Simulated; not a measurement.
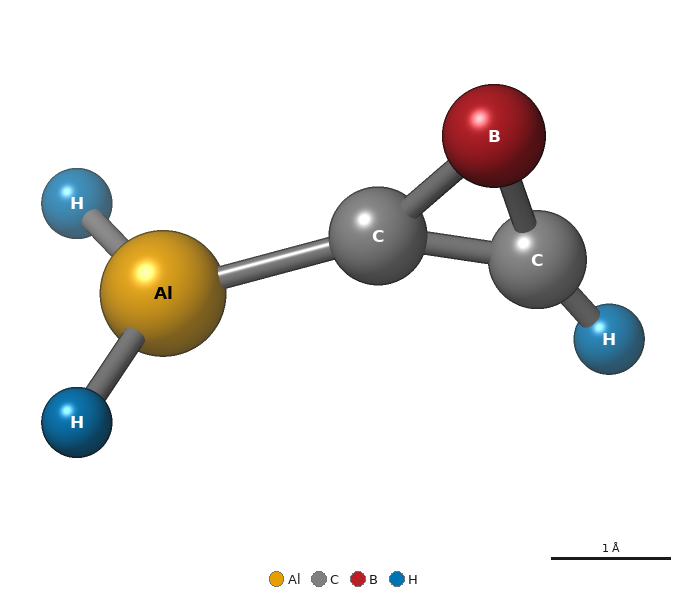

Distant atoms are faded towards the background colour. The species is neutral and a spin doublet. The computed structure is the end point of a PBE0-D4/def2-TZVP optimisation. No frequency run is at hand to confirm it as a minimum. Masses are those of the most abundant isotopes; constants are for the rigid equilibrium geometry.

Q: What kind of rotor is it, and what are its rotational constants in MHz?

A: An asymmetric top (Cs): A = 27030, B = 3511, C = 3263 MHz. Ray's parameter κ is −0.98, close to the prolate limit.

Time and hardware: the PBE0-D4/def2-TZVP run behind this (7 atoms in its input) needed 19 s of wall time on 2 threads of Arm Neoverse V1. The host was shared with other jobs. The program was a development build.
